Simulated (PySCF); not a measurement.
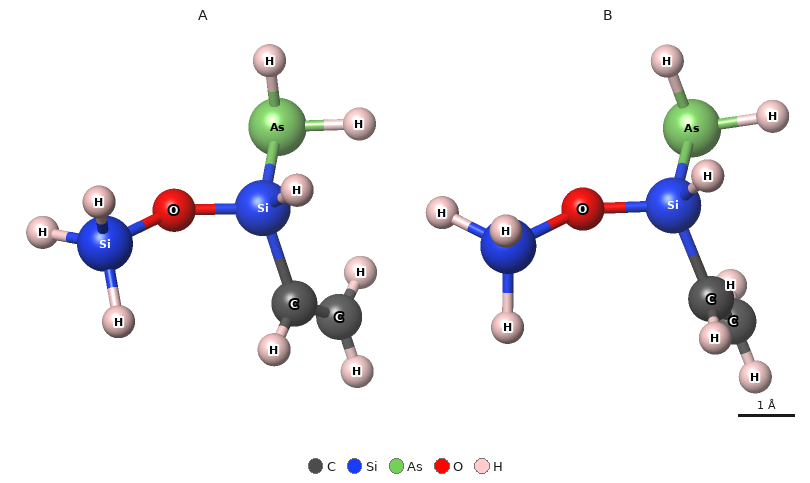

Two geometries of C₂H₉AsOSi₂, drawn at one scale. One is the start of a relaxation, the other its converged end. The picture is a ball-and-stick view, seen at a tilt.

These are results of PBE0-D3(BJ)/def2-SVP geometry optimisation, gas phase (PySCF), not measurements. 

Question: Which geometry has the lower energy?

Answer: Structure B is the relaxed one. The start comes from GFN2-xTB. The energy falls by 5.18 kcal/mol in 10 geometry steps. The largest force component goes from 0.87 to 0.019 eV/Å. The atom that moves furthest after the best rigid fit is an H atom (0.82 Å). Largest moves by element: H 0.82 Å, C 0.30 Å, As 0.18 Å, Si 0.13 Å, O 0.08 Å. Near-neighbour distances that change, for instance: As–Si 2.316 → 2.365 Å, O–Si 1.618 → 1.652 Å, H–Si 1.460 → 1.490 Å, O–Si 1.634 → 1.660 Å. Bond angles that change, for instance: As–Si–H 118.8° → 112.8°, O–Si–H 103.6° → 108.6°, H–Si–H 113.3° → 109.3°. Among other motions, groups turn about C–Si by about 30°. The run took of the order of 2.8 core-minutes on a shared host.
